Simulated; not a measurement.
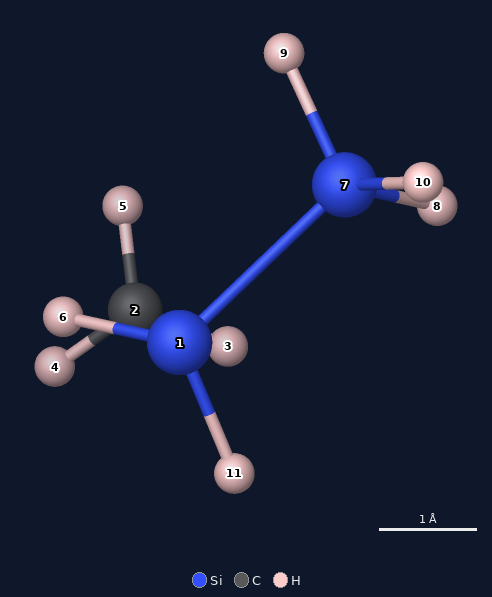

The structure as given in the input (ball-and-stick view, seen at a tilt; atoms are numbered from 1 in the order of the input). Bond lengths as drawn: C–H 1.10 Å, H–Si 1.50 to 1.54 Å and Si–Si 2.36 Å.

Molecular dynamics, with input and output: CH₈Si₂ (part 1 of 4)

- system: CH₈Si₂
- method: RKS revPBE/6-31G*

It belongs to a series of runs on one base structure; here: dynamics from the highest image of the converged band. Figures and captions count atoms from 1; the log counts them from 0 in places.

### The input
```yaml
crystal:
  periodic: [false, false, false]
  atoms:
    - { symbol: Si, position_ang: [0.693316, -0.035853, -0.67322] }
    - { symbol: C, position_ang: [0.672831, 0.007378, 1.67495] }
    - { symbol: H, position_ang: [-0.387557, -0.24528, 1.798573] }
    - { symbol: H, position_ang: [1.295115, -0.741535, 2.189838] }
    - { symbol: H, position_ang: [0.897976, 1.020538, 2.034901] }
    - { symbol: H, position_ang: [1.679517, -0.056414, 0.510159] }
    - { symbol: Si, position_ang: [-0.764969, 1.81918, -0.649343] }
    - { symbol: H, position_ang: [-1.972859, 1.655379, 0.238341] }
    - { symbol: H, position_ang: [-0.014522, 3.036681, -0.18189] }
    - { symbol: H, position_ang: [-1.258454, 2.095506, -2.042778] }
    - { symbol: H, position_ang: [-0.121698, -1.306981, -0.595531] }
basis:
  gaussian: { orbitals: "6-31G*" }
hamiltonian:
  xc: revpbe
md:
  timestep: 0.5
  n_steps: 200
  ensemble: nve
  temperature: 100.0
  initial_velocities: maxwell_boltzmann
  seed: 8098
```

Launched with:
```bash
dft run input.yaml --threads 1 --pin off --max-ram 2048MiB --backend cpu --events-out ev --progress --plain --runs-dir out
```

### The program's output
```
Engine: dft, x86_64-unknown-linux-gnu
Functional definition: revPBE
  parameter kappa = 1.245
  parameter beta = 0.06672455060314922
  exchange = pbe_x(kappa = kappa, mu = beta*pi^2/3)
  correlation = pbe_c(beta = beta)
939 factors; their error is unknown
mean field evaluation 1: about -16909.8407 eV, gradient 4.5e1 eV
mean field evaluation 2: about -16895.9334 eV, gradient 7.3e1 eV
mean field evaluation 4: about -16915.0830 eV, gradient 7.9e0 eV
mean field evaluation 8: about -16915.3904 eV, gradient 8.4e-2 eV
mean field evaluation 16: about -16915.3055 eV, gradient 8.3e-5 eV
mean field -16915.30546081 eV, -621.6260100790 hartree, gradient 1.3e-5 eV, S^2 0.000000; 0 other end points of the search recorded, 0 dependent functions left out
the calculation of the forces begins
reference -16915.30550411 eV, -621.6260116703 hartree; 21, 21 occupied and 48, 48 virtual orbitals, 939 factors
md step     0: t =     0.00 fs  T =   100.0 K  F+E_penalty+E_count = -16915.30546081 eV  E_kin = 0.116334 eV  conserved = -16915.18912681 eV  (26 SCF iters)
these checks for a lower state are left out or cut short: starts, cluster_reference, orbital_swaps, neighbouring_geometries, increment
939 factors; their error is unknown
mean field -16915.30427201 eV, -621.6259663911 hartree, gradient 2.3e-5 eV, S^2 0.000000; 0 other end points of the search recorded, 0 dependent functions left out
the calculation of the forces begins
reference -16915.30431530 eV, -621.6259679821 hartree; 21, 21 occupied and 48, 48 virtual orbitals, 939 factors
md step     1: t =     0.50 fs  T =    99.0 K  F+E_penalty+E_count = -16915.30427201 eV  E_kin = 0.115160 eV  conserved = -16915.18911228 eV  (29 SCF iters)
[... from here on the SCF iterations and repeated set-up lines of each step are left out, up to the last step ...]
md step     2: t =     1.00 fs  T =    96.3 K  F+E_penalty+E_count = -16915.30114966 eV  E_kin = 0.112074 eV  conserved = -16915.18907579 eV  (28 SCF iters)
md step     3: t =     1.50 fs  T =    92.5 K  F+E_penalty+E_count = -16915.29666492 eV  E_kin = 0.107638 eV  conserved = -16915.18902714 eV  (28 SCF iters)
md step     4: t =     2.00 fs  T =    88.2 K  F+E_penalty+E_count = -16915.29158304 eV  E_kin = 0.102605 eV  conserved = -16915.18897803 eV  (28 SCF iters)
md step     5: t =     2.50 fs  T =    84.0 K  F+E_penalty+E_count = -16915.28667734 eV  E_kin = 0.097738 eV  conserved = -16915.18893937 eV  (28 SCF iters)
md step     6: t =     3.00 fs  T =    80.5 K  F+E_penalty+E_count = -16915.28256005 eV  E_kin = 0.093642 eV  conserved = -16915.18891785 eV  (28 SCF iters)
md step     7: t =     3.50 fs  T =    77.9 K  F+E_penalty+E_count = -16915.27957438 eV  E_kin = 0.090659 eV  conserved = -16915.18891503 eV  (28 SCF iters)
md step     8: t =     4.00 fs  T =    76.4 K  F+E_penalty+E_count = -16915.27776842 eV  E_kin = 0.088841 eV  conserved = -16915.18892744 eV  (28 SCF iters)
md step     9: t =     4.50 fs  T =    75.6 K  F+E_penalty+E_count = -16915.27695080 eV  E_kin = 0.088003 eV  conserved = -16915.18894736 eV  (28 SCF iters)
md step    10: t =     5.00 fs  T =    75.5 K  F+E_penalty+E_count = -16915.27681048 eV  E_kin = 0.087845 eV  conserved = -16915.18896571 eV  (28 SCF iters)
md step    11: t =     5.50 fs  T =    75.7 K  F+E_penalty+E_count = -16915.27706345 eV  E_kin = 0.088090 eV  conserved = -16915.18897374 eV  (28 SCF iters)
md step    12: t =     6.00 fs  T =    76.2 K  F+E_penalty+E_count = -16915.27758795 eV  E_kin = 0.088622 eV  conserved = -16915.18896628 eV  (28 SCF iters)
md step    13: t =     6.50 fs  T =    77.0 K  F+E_penalty+E_count = -16915.27850575 eV  E_kin = 0.089563 eV  conserved = -16915.18894310 eV  (28 SCF iters)
md step    14: t =     7.00 fs  T =    78.5 K  F+E_penalty+E_count = -16915.28018566 eV  E_kin = 0.091277 eV  conserved = -16915.18890915 eV  (27 SCF iters)
md step    15: t =     7.50 fs  T =    81.1 K  F+E_penalty+E_count = -16915.28316736 eV  E_kin = 0.094295 eV  conserved = -16915.18887224 eV  (28 SCF iters)
md step    16: t =     8.00 fs  T =    85.3 K  F+E_penalty+E_count = -16915.28803735 eV  E_kin = 0.099197 eV  conserved = -16915.18884041 eV  (28 SCF iters)
md step    17: t =     8.50 fs  T =    91.5 K  F+E_penalty+E_count = -16915.29530682 eV  E_kin = 0.106489 eV  conserved = -16915.18881793 eV  (28 SCF iters)
md step    18: t =     9.00 fs  T =   100.2 K  F+E_penalty+E_count = -16915.30534721 eV  E_kin = 0.116544 eV  conserved = -16915.18880330 eV  (27 SCF iters)
md step    19: t =     9.50 fs  T =   111.4 K  F+E_penalty+E_count = -16915.31841300 eV  E_kin = 0.129623 eV  conserved = -16915.18879027 eV  (28 SCF iters)
md step    20: t =    10.00 fs  T =   125.5 K  F+E_penalty+E_count = -16915.33473990 eV  E_kin = 0.145969 eV  conserved = -16915.18877081 eV  (27 SCF iters)
md step    21: t =    10.50 fs  T =   142.6 K  F+E_penalty+E_count = -16915.35467095 eV  E_kin = 0.165932 eV  conserved = -16915.18873904 eV  (27 SCF iters)
md step    22: t =    11.00 fs  T =   163.4 K  F+E_penalty+E_count = -16915.37874930 eV  E_kin = 0.190055 eV  conserved = -16915.18869447 eV  (27 SCF iters)
md step    23: t =    11.50 fs  T =   188.3 K  F+E_penalty+E_count = -16915.40773042 eV  E_kin = 0.219088 eV  conserved = -16915.18864243 eV  (27 SCF iters)
md step    24: t =    12.00 fs  T =   218.3 K  F+E_penalty+E_count = -16915.44250333 eV  E_kin = 0.253911 eV  conserved = -16915.18859261 eV  (28 SCF iters)
md step    25: t =    12.50 fs  T =   253.9 K  F+E_penalty+E_count = -16915.48394492 eV  E_kin = 0.295389 eV  conserved = -16915.18855613 eV  (28 SCF iters)
md step    26: t =    13.00 fs  T =   295.9 K  F+E_penalty+E_count = -16915.53275369 eV  E_kin = 0.344212 eV  conserved = -16915.18854189 eV  (27 SCF iters)
md step    27: t =    13.50 fs  T =   344.5 K  F+E_penalty+E_count = -16915.58931330 eV  E_kin = 0.400759 eV  conserved = -16915.18855466 eV  (27 SCF iters)
md step    28: t =    14.00 fs  T =   399.7 K  F+E_penalty+E_count = -16915.65361947 eV  E_kin = 0.465025 eV  conserved = -16915.18859478 eV  (27 SCF iters)
md step    29: t =    14.50 fs  T =   461.3 K  F+E_penalty+E_count = -16915.72528076 eV  E_kin = 0.536623 eV  conserved = -16915.18865801 eV  (27 SCF iters)
md step    30: t =    15.00 fs  T =   528.5 K  F+E_penalty+E_count = -16915.80358628 eV  E_kin = 0.614848 eV  conserved = -16915.18873782 eV  (26 SCF iters)
md step    31: t =    15.50 fs  T =   600.7 K  F+E_penalty+E_count = -16915.88761313 eV  E_kin = 0.698786 eV  conserved = -16915.18882702 eV  (26 SCF iters)
md step    32: t =    16.00 fs  T =   676.9 K  F+E_penalty+E_count = -16915.97634259 eV  E_kin = 0.787423 eV  conserved = -16915.18892007 eV  (27 SCF iters)
md step    33: t =    16.50 fs  T =   756.2 K  F+E_penalty+E_count = -16916.06875445 eV  E_kin = 0.879742 eV  conserved = -16915.18901282 eV  (27 SCF iters)
md step    34: t =    17.00 fs  T =   837.9 K  F+E_penalty+E_count = -16916.16388539 eV  E_kin = 0.974781 eV  conserved = -16915.18910475 eV  (27 SCF iters)
md step    35: t =    17.50 fs  T =   921.2 K  F+E_penalty+E_count = -16916.26083222 eV  E_kin = 1.071633 eV  conserved = -16915.18919919 eV  (27 SCF iters)
md step    36: t =    18.00 fs  T =  1005.2 K  F+E_penalty+E_count = -16916.35869305 eV  E_kin = 1.169390 eV  conserved = -16915.18930270 eV  (27 SCF iters)
md step    37: t =    18.50 fs  T =  1089.1 K  F+E_penalty+E_count = -16916.45646177 eV  E_kin = 1.267041 eV  conserved = -16915.18942119 eV  (26 SCF iters)
md step    38: t =    19.00 fs  T =  1171.9 K  F+E_penalty+E_count = -16916.55292716 eV  E_kin = 1.363369 eV  conserved = -16915.18955772 eV  (28 SCF iters)
md step    39: t =    19.50 fs  T =  1252.4 K  F+E_penalty+E_count = -16916.64662789 eV  E_kin = 1.456920 eV  conserved = -16915.18970751 eV  (27 SCF iters)
md step    40: t =    20.00 fs  T =  1329.0 K  F+E_penalty+E_count = -16916.73590463 eV  E_kin = 1.546044 eV  conserved = -16915.18986108 eV  (27 SCF iters)
md step    41: t =    20.50 fs  T =  1400.3 K  F+E_penalty+E_count = -16916.81902582 eV  E_kin = 1.629017 eV  conserved = -16915.19000849 eV  (27 SCF iters)
md step    42: t =    21.00 fs  T =  1464.9 K  F+E_penalty+E_count = -16916.89434890 eV  E_kin = 1.704212 eV  conserved = -16915.19013700 eV  (27 SCF iters)
md step    43: t =    21.50 fs  T =  1521.7 K  F+E_penalty+E_count = -16916.96050769 eV  E_kin = 1.770273 eV  conserved = -16915.19023431 eV  (27 SCF iters)
md step    44: t =    22.00 fs  T =  1569.9 K  F+E_penalty+E_count = -16917.01657002 eV  E_kin = 1.826273 eV  conserved = -16915.19029735 eV  (27 SCF iters)
md step    45: t =    22.50 fs  T =  1608.9 K  F+E_penalty+E_count = -16917.06208461 eV  E_kin = 1.871755 eV  conserved = -16915.19032981 eV  (28 SCF iters)
md step    46: t =    23.00 fs  T =  1639.0 K  F+E_penalty+E_count = -16917.09703202 eV  E_kin = 1.906695 eV  conserved = -16915.19033701 eV  (28 SCF iters)
md step    47: t =    23.50 fs  T =  1660.2 K  F+E_penalty+E_count = -16917.12173166 eV  E_kin = 1.931406 eV  conserved = -16915.19032611 eV  (28 SCF iters)
md step    48: t =    24.00 fs  T =  1673.1 K  F+E_penalty+E_count = -16917.13672121 eV  E_kin = 1.946416 eV  conserved = -16915.19030502 eV  (28 SCF iters)
md step    49: t =    24.50 fs  T =  1678.2 K  F+E_penalty+E_count = -16917.14262985 eV  E_kin = 1.952349 eV  conserved = -16915.19028103 eV  (28 SCF iters)
md step    50: t =    25.00 fs  T =  1676.0 K  F+E_penalty+E_count = -16917.14007197 eV  E_kin = 1.949814 eV  conserved = -16915.19025770 eV  (28 SCF iters)
md step    51: t =    25.50 fs  T =  1667.1 K  F+E_penalty+E_count = -16917.12959341 eV  E_kin = 1.939358 eV  conserved = -16915.19023533 eV  (28 SCF iters)
md step    52: t =    26.00 fs  T =  1651.7 K  F+E_penalty+E_count = -16917.11166872 eV  E_kin = 1.921456 eV  conserved = -16915.19021321 eV  (28 SCF iters)
md step    53: t =    26.50 fs  T =  1630.3 K  F+E_penalty+E_count = -16917.08672611 eV  E_kin = 1.896537 eV  conserved = -16915.19018872 eV  (28 SCF iters)
md step    54: t =    27.00 fs  T =  1603.2 K  F+E_penalty+E_count = -16917.05519941 eV  E_kin = 1.865042 eV  conserved = -16915.19015780 eV  (28 SCF iters)
md step    55: t =    27.50 fs  T =  1570.9 K  F+E_penalty+E_count = -16917.01759344 eV  E_kin = 1.827475 eV  conserved = -16915.19011814 eV  (28 SCF iters)
md step    56: t =    28.00 fs  T =  1533.9 K  F+E_penalty+E_count = -16916.97452846 eV  E_kin = 1.784459 eV  conserved = -16915.19006918 eV  (28 SCF iters)
md step    57: t =    28.50 fs  T =  1492.9 K  F+E_penalty+E_count = -16916.92675099 eV  E_kin = 1.736738 eV  conserved = -16915.19001331 eV  (28 SCF iters)
md step    58: t =    29.00 fs  T =  1448.5 K  F+E_penalty+E_count = -16916.87509489 eV  E_kin = 1.685138 eV  conserved = -16915.18995642 eV  (28 SCF iters)
md step    59: t =    29.50 fs  T =  1401.6 K  F+E_penalty+E_count = -16916.82039415 eV  E_kin = 1.630489 eV  conserved = -16915.18990494 eV  (27 SCF iters)
md step    60: t =    30.00 fs  T =  1352.6 K  F+E_penalty+E_count = -16916.76338736 eV  E_kin = 1.573525 eV  conserved = -16915.18986248 eV  (28 SCF iters)
md step    61: t =    30.50 fs  T =  1302.1 K  F+E_penalty+E_count = -16916.70465860 eV  E_kin = 1.514830 eV  conserved = -16915.18982905 eV  (28 SCF iters)
md step    62: t =    31.00 fs  T =  1250.6 K  F+E_penalty+E_count = -16916.64464652 eV  E_kin = 1.454848 eV  conserved = -16915.18979881 eV  (28 SCF iters)
md step    63: t =    31.50 fs  T =  1198.3 K  F+E_penalty+E_count = -16916.58374298 eV  E_kin = 1.393981 eV  conserved = -16915.18976170 eV  (28 SCF iters)
md step    64: t =    32.00 fs  T =  1145.6 K  F+E_penalty+E_count = -16916.52245169 eV  E_kin = 1.332743 eV  conserved = -16915.18970836 eV  (28 SCF iters)
md step    65: t =    32.50 fs  T =  1093.3 K  F+E_penalty+E_count = -16916.46154244 eV  E_kin = 1.271910 eV  conserved = -16915.18963284 eV  (28 SCF iters)
md step    66: t =    33.00 fs  T =  1042.4 K  F+E_penalty+E_count = -16916.40214624 eV  E_kin = 1.212611 eV  conserved = -16915.18953561 eV  (28 SCF iters)
md step    67: t =    33.50 fs  T =   994.0 K  F+E_penalty+E_count = -16916.34575433 eV  E_kin = 1.156331 eV  conserved = -16915.18942315 eV  (28 SCF iters)
md step    68: t =    34.00 fs  T =   949.7 K  F+E_penalty+E_count = -16916.29411883 eV  E_kin = 1.104812 eV  conserved = -16915.18930644 eV  (28 SCF iters)
md step    69: t =    34.50 fs  T =   911.1 K  F+E_penalty+E_count = -16916.24908415 eV  E_kin = 1.059887 eV  conserved = -16915.18919712 eV  (28 SCF iters)
md step    70: t =    35.00 fs  T =   879.6 K  F+E_penalty+E_count = -16916.21240160 eV  E_kin = 1.023298 eV  conserved = -16915.18910397 eV  (28 SCF iters)
md step    71: t =    35.50 fs  T =   856.6 K  F+E_penalty+E_count = -16916.18557221 eV  E_kin = 0.996537 eV  conserved = -16915.18903511 eV  (28 SCF iters)
md step    72: t =    36.00 fs  T =   843.0 K  F+E_penalty+E_count = -16916.16972021 eV  E_kin = 0.980726 eV  conserved = -16915.18899423 eV  (28 SCF iters)
md step    73: t =    36.50 fs  T =   839.4 K  F+E_penalty+E_count = -16916.16550628 eV  E_kin = 0.976520 eV  conserved = -16915.18898657 eV  (28 SCF iters)
md step    74: t =    37.00 fs  T =   845.9 K  F+E_penalty+E_count = -16916.17304686 eV  E_kin = 0.984030 eV  conserved = -16915.18901641 eV  (28 SCF iters)
md step    75: t =    37.50 fs  T =   862.0 K  F+E_penalty+E_count = -16916.19183896 eV  E_kin = 1.002750 eV  conserved = -16915.18908875 eV  (28 SCF iters)
md step    76: t =    38.00 fs  T =   886.7 K  F+E_penalty+E_count = -16916.22069180 eV  E_kin = 1.031486 eV  conserved = -16915.18920580 eV  (28 SCF iters)
md step    77: t =    38.50 fs  T =   918.3 K  F+E_penalty+E_count = -16916.25770882 eV  E_kin = 1.068345 eV  conserved = -16915.18936363 eV  (28 SCF iters)
md step    78: t =    39.00 fs  T =   954.9 K  F+E_penalty+E_count = -16916.30036720 eV  E_kin = 1.110817 eV  conserved = -16915.18955030 eV  (28 SCF iters)
md step    79: t =    39.50 fs  T =   993.7 K  F+E_penalty+E_count = -16916.34571897 eV  E_kin = 1.155972 eV  conserved = -16915.18974702 eV  (27 SCF iters)
md step    80: t =    40.00 fs  T =  1032.2 K  F+E_penalty+E_count = -16916.39069225 eV  E_kin = 1.200760 eV  conserved = -16915.18993207 eV  (28 SCF iters)
md step    81: t =    40.50 fs  T =  1067.9 K  F+E_penalty+E_count = -16916.43242931 eV  E_kin = 1.242343 eV  conserved = -16915.19008616 eV  (28 SCF iters)
md step    82: t =    41.00 fs  T =  1098.9 K  F+E_penalty+E_count = -16916.46858255 eV  E_kin = 1.278386 eV  conserved = -16915.19019614 eV  (28 SCF iters)
md step    83: t =    41.50 fs  T =  1123.7 K  F+E_penalty+E_count = -16916.49751519 eV  E_kin = 1.307259 eV  conserved = -16915.19025589 eV  (27 SCF iters)
md step    84: t =    42.00 fs  T =  1141.7 K  F+E_penalty+E_count = -16916.51839362 eV  E_kin = 1.328129 eV  conserved = -16915.19026480 eV  (27 SCF iters)
md step    85: t =    42.50 fs  T =  1152.7 K  F+E_penalty+E_count = -16916.53118782 eV  E_kin = 1.340961 eV  conserved = -16915.19022727 eV  (28 SCF iters)
md step    86: t =    43.00 fs  T =  1157.4 K  F+E_penalty+E_count = -16916.53659835 eV  E_kin = 1.346447 eV  conserved = -16915.19015133 eV  (27 SCF iters)
md step    87: t =    43.50 fs  T =  1156.9 K  F+E_penalty+E_count = -16916.53593051 eV  E_kin = 1.345884 eV  conserved = -16915.19004681 eV  (28 SCF iters)
md step    88: t =    44.00 fs  T =  1152.7 K  F+E_penalty+E_count = -16916.53092863 eV  E_kin = 1.341002 eV  conserved = -16915.18992712 eV  (27 SCF iters)
md step    89: t =    44.50 fs  T =  1146.5 K  F+E_penalty+E_count = -16916.52356989 eV  E_kin = 1.333764 eV  conserved = -16915.18980547 eV  (27 SCF iters)
md step    90: t =    45.00 fs  T =  1140.0 K  F+E_penalty+E_count = -16916.51585094 eV  E_kin = 1.326157 eV  conserved = -16915.18969376 eV  (27 SCF iters)
md step    91: t =    45.50 fs  T =  1134.7 K  F+E_penalty+E_count = -16916.50959429 eV  E_kin = 1.319993 eV  conserved = -16915.18960174 eV  (28 SCF iters)
md step    92: t =    46.00 fs  T =  1131.9 K  F+E_penalty+E_count = -16916.50630160 eV  E_kin = 1.316767 eV  conserved = -16915.18953432 eV  (27 SCF iters)
md step    93: t =    46.50 fs  T =  1132.6 K  F+E_penalty+E_count = -16916.50707632 eV  E_kin = 1.317585 eV  conserved = -16915.18949105 eV  (28 SCF iters)
md step    94: t =    47.00 fs  T =  1137.4 K  F+E_penalty+E_count = -16916.51261880 eV  E_kin = 1.323149 eV  conserved = -16915.18946982 eV  (27 SCF iters)
md step    95: t =    47.50 fs  T =  1146.5 K  F+E_penalty+E_count = -16916.52326979 eV  E_kin = 1.333805 eV  conserved = -16915.18946470 eV  (27 SCF iters)
md step    96: t =    48.00 fs  T =  1160.1 K  F+E_penalty+E_count = -16916.53909273 eV  E_kin = 1.349622 eV  conserved = -16915.18947093 eV  (28 SCF iters)
md step    97: t =    48.50 fs  T =  1178.1 K  F+E_penalty+E_count = -16916.55995684 eV  E_kin = 1.370474 eV  conserved = -16915.18948312 eV  (26 SCF iters)
md step    98: t =    49.00 fs  T =  1200.1 K  F+E_penalty+E_count = -16916.58561066 eV  E_kin = 1.396112 eV  conserved = -16915.18949888 eV  (27 SCF iters)
md step    99: t =    49.50 fs  T =  1226.0 K  F+E_penalty+E_count = -16916.61571795 eV  E_kin = 1.426199 eV  conserved = -16915.18951905 eV  (26 SCF iters)
md step   100: t =    50.00 fs  T =  1255.3 K  F+E_penalty+E_count = -16916.64984566 eV  E_kin = 1.460298 eV  conserved = -16915.18954736 eV  (28 SCF iters)
md step   101: t =    50.50 fs  T =  1287.5 K  F+E_penalty+E_count = -16916.68740417 eV  E_kin = 1.497814 eV  conserved = -16915.18958986 eV  (27 SCF iters)
md step   102: t =    51.00 fs  T =  1322.0 K  F+E_penalty+E_count = -16916.72755623 eV  E_kin = 1.537904 eV  conserved = -16915.18965245 eV  (28 SCF iters)
md step   103: t =    51.50 fs  T =  1357.6 K  F+E_penalty+E_count = -16916.76913426 eV  E_kin = 1.579397 eV  conserved = -16915.18973741 eV  (27 SCF iters)
md step   104: t =    52.00 fs  T =  1393.2 K  F+E_penalty+E_count = -16916.81061342 eV  E_kin = 1.620772 eV  conserved = -16915.18984117 eV  (27 SCF iters)
md step   105: t =    52.50 fs  T =  1427.1 K  F+E_penalty+E_count = -16916.85017794 eV  E_kin = 1.660226 eV  conserved = -16915.18995212 eV  (28 SCF iters)
```

The revPBE/6-31G* dynamics run behind this (11 atoms in its input) took 3.8 min of wall time on one thread of Intel Xeon 6975P-C (Granite Rapids), with a peak memory of 0.13 GiB. The host was shared, and the program was a development build.
